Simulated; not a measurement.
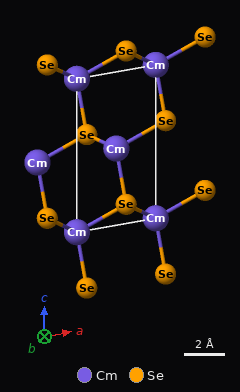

Crystalline CmSe (built on the zincblende type), before the relaxation. A ball-and-stick model of the reduced cell, seen along the b axis. Lengths and directions refer to the drawn axes.

These are results of an electronic-structure code, DFT r2SCAN, scalar-relativistic, plane waves, PAW, not measurements.

The input:
```yaml
crystal:
  lattice:
    - [0.0, 3.2852869998, 3.2852869998]
    - [3.2852869998, 0.0, 3.2852869998]
    - [6.5705739996, 6.5705739996, 0.0]
  atoms:
    - { symbol: Cm, position: [0.0, 0.0, 0.0], spin: 7.4 }
    - { symbol: Se, position: [0.25, 0.25, 0.125] }
    - { symbol: Cm, position: [0.0, 0.0, 0.5], spin: -7.4 }
    - { symbol: Se, position: [0.25, 0.25, 0.625] }
basis:
  ecutwfc: 500
  ecutrho_ratio: 4
kpoints:
  mp_grid: { grid: [10, 10, 5] }
hamiltonian:
  xc: r2scan
scf:
  occupations: { method: gaussian, width: 0.05 }
output:
  forces: true
  stress: true
  eigenvalues: true
  populations: true
magnetization:
  spin_polarized: true
relax:
  f_tol: 0.01
  max_steps: 40
  cell: { stress_tol: 0.1, fix: [volume] }
checkpoint:
  read: start.run
  write: ck
  compress: false
  write_wavefunctions: false
  write_every: 100000
```

Where does the relaxation end?

The largest moves relative to the cell, 0.084 Å, are those of Cm1, Se2, Cm3 and Se4. Se4 goes along [−1 −1 3]. By element the largest moves are Se 0.084 Å, Cm 0.084 Å. The drawn cell changes at constant volume: a = b 4.646 → 4.515 Å (−2.8 %), c 8.047 → 8.448 Å (+5.0 %), α 73.2° → 74.5°, β 73.2° → 74.5°. Some distances before and after: Cm1–Se2 2.845 → 2.858 Å. Among the angles between lasting bonds that change: Cm3–Se4–Cm3 109.5° → 104.3°, Se2–Cm1–Se2 109.5° → 104.3°, Cm1–Se4–Cm3 109.5° → 114.2°. The space group (tolerance 0.01 Å) goes from F-43m (No. 216) to R3m (No. 160). Over 3 accepted moves (4 points after the start) the energy falls by 7.3 meV per atom. Largest force component: 0.047 eV/Å at the start, 0.007 eV/Å at the end. Pressure: −0.49 GPa at the start and −0.92 GPa at the end. At 1 point the geometry stayed and the basis and grid were re-selected for the new cell (energy shift of 0.1 meV per atom at most each time). The run may lie on a higher electronic state than the lowest, so the end point isn't shown to be the ground-state structure.

History of the run:

```
step  E − E(0), meV/atom  largest force component, eV/Å  pressure, GPa                      note
   0                0.00                         0.0472          -0.49                          
   1               -3.27                         0.0208          -0.58                          
   2               -6.62                         0.0545          -0.86                          
   3               -7.21                         0.0071          -0.92                          
   4               -7.34                         0.0070          -0.92  same geometry, new basis
```

Final geometry:

```
CELL_PARAMETERS angstrom
0.00000 3.19226 3.19226
3.19226 0.00000 3.19226
6.76757 6.76757 -0.38304
ATOMIC_POSITIONS crystal
Cm 0.00697 0.00697 0.98955
Se 0.24303 0.24303 0.13545
Cm 0.00697 0.00697 0.48955
Se 0.24303 0.24303 0.63545
```

After the run, drawn alike:

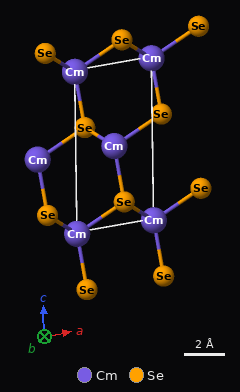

Time and hardware: the r2SCAN fixed-volume relaxation behind this (4 atoms in its input) needed 8.5 min of wall time on 2 threads (processor not recorded). The program was a development build.
